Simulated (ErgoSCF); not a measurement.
# Two attempts at SiH2 (SMILES [SiH2])

Wanted: a single-point energy of SiH2, KT2/DunningDZ.

Program for the calculation: ErgoSCF 3.8.

7 further runs of the same task are left out: 4 that didn't finish, 3 set aside as unsound or not needed.

## (1) The structure to begin with

SiH2 has 3 atoms, charge 0, and is taken as a singlet. SMILES: `[SiH2]`. Geometry: relaxed at PBE0-D4/def2-TZVP.

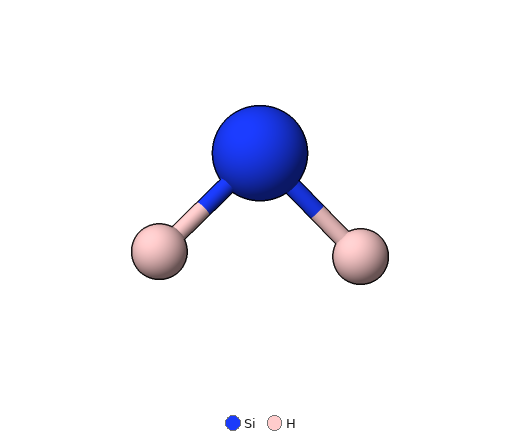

The structure, seen from a chosen angle (silicon blue, hydrogen pink).

## (2) The input as first written

Input file mol.xyz:

```xyz
3
H2Si
Si    -0.491200     0.468600    -0.213600
H      0.840300     0.578600     0.522500
H     -0.349100    -1.047200    -0.308900
```

Command:

```console
ergo -m mol.xyz -e 'set_nthreads(1)' -e 'scf.output_mulliken_pop = 1' -e 'XC.angint = 7' -e 'charge = 0' -e 'XC.angmin = 3' -e 'basis = "DunningDZ"' -e 'tmpdir = "."' -e 'XC.type = "Turbo"' -e 'scf.max_number_of_iterations = 90' -e 'XC.radint = 0.01' -e 'run "KT2"'
```

The program printed:

```text
[...]
INDF Weighted mixed functional:
[...]
INSC Energy   1 =       -201.74711076750
[...]
INDE PURIFICATION CONVERGED after 60 iterations
[...]
INDE PURIFICATION CONVERGED after 53 iterations
[...]
INDE PURIFICATION CONVERGED after 49 iterations
[...]
INDE PURIFICATION CONVERGED after 49 iterations
[...]
INDE E(LUMO) - E(HOMO) <=          0.06468054178 =          1.76004721337 eV
[...]
INSC Energy  12 =       -293.10932930799  ( diff     -0.000000000007333 )
[...]
RESC CONVERGED after  12 iterations.
RESC FINAL ENERGY:       -293.10932930799
[...]
INSC SCF: dipole_moment_x [atomic units] =       0.17020485
INSC SCF: dipole_moment_y [atomic units] =      -0.02965867
INSC SCF: dipole_moment_z [atomic units] =       0.09885138
[...]
```

It took 1.1 s on 1 thread of AMD EPYC 7B13 (Zen 3), shared host; peak memory 0.26 GiB.

## (3) Diagnosis

The run finished; that doesn't make the result usable.

The cause is that the grid is far too coarse. The sound input differs in these keys, not all of which need be the cause: radint 5e-09 in place of 0.01; angular grid order 29 in place of 7.

## (4) Try two

Input file input.xyz:

```xyz
3
H2Si
Si    -0.491200     0.468600    -0.213600
H      0.840300     0.578600     0.522500
H     -0.349100    -1.047200    -0.308900
```

Command:

```console
ergo -m input.xyz -e 'set_nthreads("env")' -e 'basis = "DunningDZ"' -e 'XC.type = "Turbo"' -e 'tmpdir = "."' -e 'scf.max_number_of_iterations = 100' -e 'charge = 0' -e 'scf.output_mulliken_pop = 1' -e 'run "KT2"'
```

The program printed:

```text
[...]
INDF Weighted mixed functional:
[...]
INSC Energy   1 =       -201.73127777567
[...]
INDE PURIFICATION CONVERGED after 56 iterations
[...]
INDE PURIFICATION CONVERGED after 52 iterations
[...]
INDE PURIFICATION CONVERGED after 49 iterations
[...]
INDE PURIFICATION CONVERGED after 49 iterations
[...]
INDE E(LUMO) - E(HOMO) <=          0.06390069575 =          1.73882652169 eV
[...]
INSC Energy  12 =       -293.11693228040  ( diff     -0.000000000000853 )
[...]
RESC CONVERGED after  12 iterations.
RESC FINAL ENERGY:       -293.11693228040
[...]
INSC SCF: dipole_moment_x [atomic units] =       0.16587685
INSC SCF: dipole_moment_y [atomic units] =      -0.15821449
INSC SCF: dipole_moment_z [atomic units] =       0.07213348
[...]
```

Wall time 1.3 s (1 thread of AMD EPYC 7B13 (Zen 3), shared host); peak memory 0.26 GiB.

## (5) What came out

At KT2/DunningDZ:

| quantity | value |
| --- | --- |
| total energy | -293.11693 Eh |
| dipole moment | 0.61 D |

In words: The first attempt's energy was +0.207 eV off this one.
